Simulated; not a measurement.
# Atoms in YN

YN, hexagonal, space group P6̄m2 (No. 187), a = 3.290 Å and c = 2.995 Å. The picture shows the structure after relaxing cell and atoms with LDA.

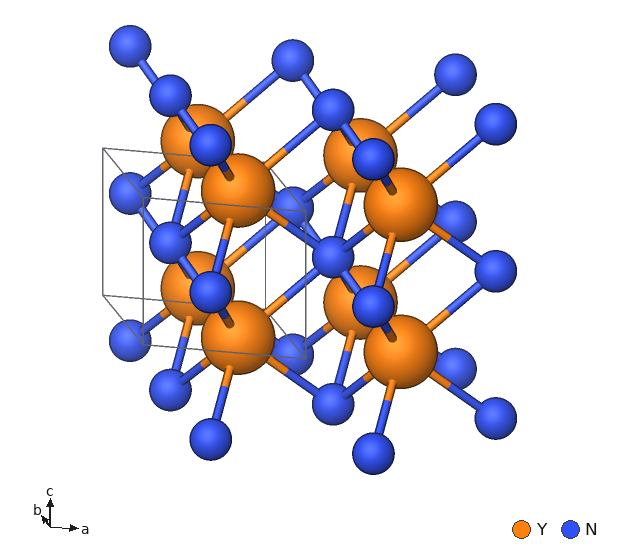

The frame is the conventional cell. Atoms beyond the cell are drawn where they complete the neighbours of those inside.

Each Y has six N neighbours, 2.42 Å away, at the corners of a trigonal prism. The YN₆ trigonal prisms share faces, edges and corners with one another. Each N is bound to six Y. Taken together, the bonds run through the whole crystal in three dimensions.

The conventional cell holds 1 formula unit in 28.1 Å³, which makes a density of 6.09 g/cm³. This arrangement was built for the calculation; it isn't taken from a measured crystal.

Run time: 46 s on 4 threads of Intel Xeon Platinum 8259CL at 2.50GHz (Skylake/Cascade Lake), shared host (cell relaxation, LDA, YN, 2 atoms, k-mesh 12×12×12, cutoff 420 eV).
